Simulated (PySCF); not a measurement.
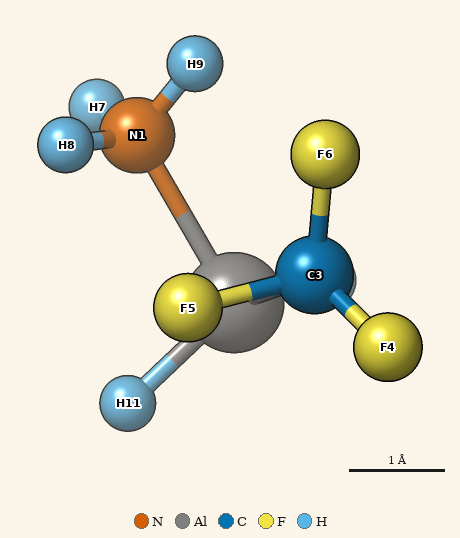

**Figure 1.** The input geometry (ball-and-stick view, seen at a tilt; atoms are numbered from 1 in the order of the input). Sticks mark near contacts. Bond lengths as drawn: Al–C 2.07 Å, Al–H 1.54 Å, Al–N 2.04 Å, C–F 1.34 to 1.43 Å and H–N 1.02 Å.

CH₅AlF₃N: excited-state calculation

CH₅AlF₃N, SMILES [NH3+][AlH2-][C](F)(F)F, computed with TDDFT PBE0/def2-SVPD, vertical, gas phase, core orbitals frozen in the response (PySCF 2.14.0).

The geometry comes from this level: GFN2-xTB.

### Input
```
{"job": {"kind": "uv", "xc": "PBE0", "basis": "def2-SVPD", "nstates": 6, "ntriplets": 2}, "charge": 0, "multiplicity": 1}
N      1.407670    -0.279602     0.225260
Al    -0.015983     1.039675    -0.408159
C     -1.483209    -0.410589    -0.226722
F     -2.815709    -0.383319    -0.348261
F     -1.246258    -0.107639     1.145836
F     -1.139987    -1.732056    -0.288471
H      2.357383     0.058463     0.082200
H      1.286510    -0.457528     1.224911
H      1.319024    -1.177291    -0.256404
H      0.361739     1.336927    -1.872182
H     -0.025756     2.115630     0.696029
```

The first line tells a small driver script what to run in PySCF; the rest is the geometry in Å.

Launch command:
```bash
OMP_NUM_THREADS=1 python <driver script> task.json out
```

### Output
```
coarse grid: 10136 points
cycle   1  E = -636.7950897953  dE =  4.574e-01  |g| = 7.514e-01  |ddm| = 3.961e+00
cycle   2  E = -636.6943980762  dE =  1.007e-01  |g| = 1.116e+00  |ddm| = 1.340e+00
cycle   3  E = -636.8995472484  dE = -2.051e-01  |g| = 6.344e-02  |ddm| = 7.717e-01
cycle   4  E = -636.9001216082  dE = -5.744e-04  |g| = 3.963e-02  |ddm| = 8.706e-02
cycle   5  E = -636.9003783023  dE = -2.567e-04  |g| = 8.157e-03  |ddm| = 3.198e-02
cycle   6  E = -636.9003894698  dE = -1.117e-05  |g| = 2.335e-03  |ddm| = 8.849e-03
cycle   7  E = -636.9003905513  dE = -1.082e-06  |g| = 5.799e-04  |ddm| = 2.907e-03
final grid: 95768 points
cycle   8  E = -636.9798434183  dE = -3.313e-05  |g| = 8.047e-03  |ddm| = 6.424e-02
cycle   9  E = -636.9798325832  dE =  1.084e-05  |g| = 1.127e-02  |ddm| = 1.478e-02
cycle  10  E = -636.9798562083  dE = -2.363e-05  |g| = 5.191e-04  |ddm| = 8.339e-03
cycle  11  E = -636.9798562410  dE = -3.273e-08  |g| = 2.939e-04  |ddm| = 6.089e-04
cycle  12  E = -636.9798562558  dE = -1.481e-08  |g| = 5.941e-05  |ddm| = 2.431e-04
cycle  13  E = -636.9798562564  dE = -5.812e-10  |g| = 2.594e-05  |ddm| = 6.987e-05
```

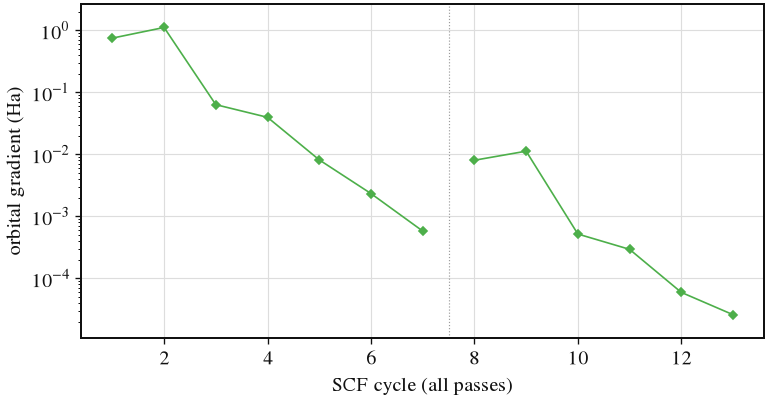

**Figure 2.** Convergence of the self-consistent field: orbital gradient against the SCF cycle. The dotted line marks the change from a coarse to the final integration grid. The first 7 cycles use a coarse grid, the final grid takes over at cycle 8, and the field converges after 13 cycles in all.

```
converged SCF energy = -636.9798562564

Static polarisability (au): isotropic 54.882, principal 52.074 54.556 58.015

Singlet excitations
state   eV       nm        f      main configurations
  1   5.8272    212.8   0.00771   H->L 0.97
  2   6.5555    189.1   0.01386   H-1->L 0.96
  3   7.0681    175.4   0.00840   H->L+1 0.95
  4   7.3723    168.2   0.01818   H->L+2 0.87
  5   7.6705    161.6   0.03510   H->L+3 0.94
  6   7.8247    158.5   0.01691   H-1->L+1 0.85

Triplet excitations (Tamm-Dancoff, eV): 5.5685 6.2556
```

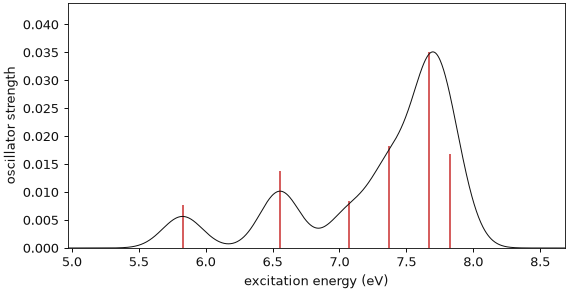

**Figure 3.** Computed excitations as sticks (degenerate states added up, dark ones marked on the axis), with a Gaussian envelope of 0.35 eV full width at half maximum, scaled to the tallest. Of the 6 states the lowest lies at 5.83 eV (f = 0.008); the strongest line is at 7.67 eV, or 162 nm (f = 0.035).

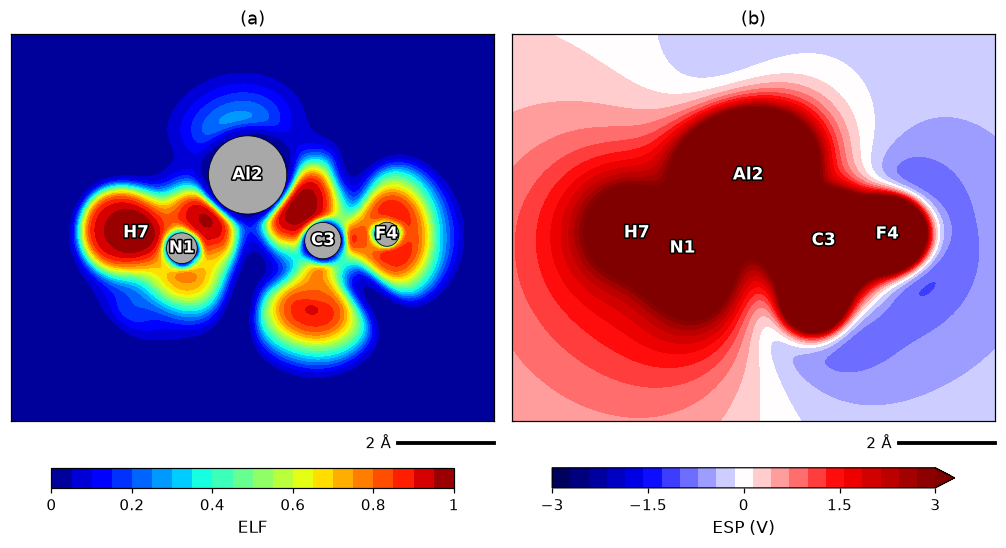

**Figure 4.** (a) ELF; (b) molecular electrostatic potential on the plane of atoms N1, Al2 and C3. Grey discs, where drawn, cover atomic cores. Atoms in the plane: N, Al, C, F and H. C–F (1.34 Å): the ELF peaks at about 0.85 between the atoms (a polar covalent bond). Al–N (2.04 Å): the ELF peaks at about 0.95 in the valence shell of N, 0.8 Å from its nucleus, and is about 0.75 at the midpoint. C–Al (2.07 Å): the ELF peaks at about 1 between the atoms, which marks a polar covalent bond.

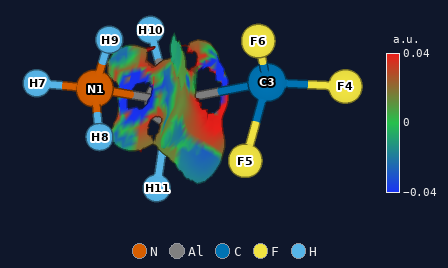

**Figure 5.** Non-covalent interaction (NCI) plot: the surface where the reduced density gradient is 0.5, for densities under 0.05 a.u., coloured by sign(λ₂)ρ; seen from the side.

### Results in brief

- outcome: converged
- total energy: −636.979856 hartree
- HOMO: −7.57 eV
- LUMO: −0.65 eV
- dipole moment: 5.64 D
- mean polarisability: 54.88 a.u.
- lowest singlet excitation: 5.83 eV
- hardware: 1 CPU thread, shared host
- wall time: 9.9 s
- peak memory: 0.72 GiB

Hardware used: one thread of AMD EPYC 9R45. The machine was shared with other jobs.
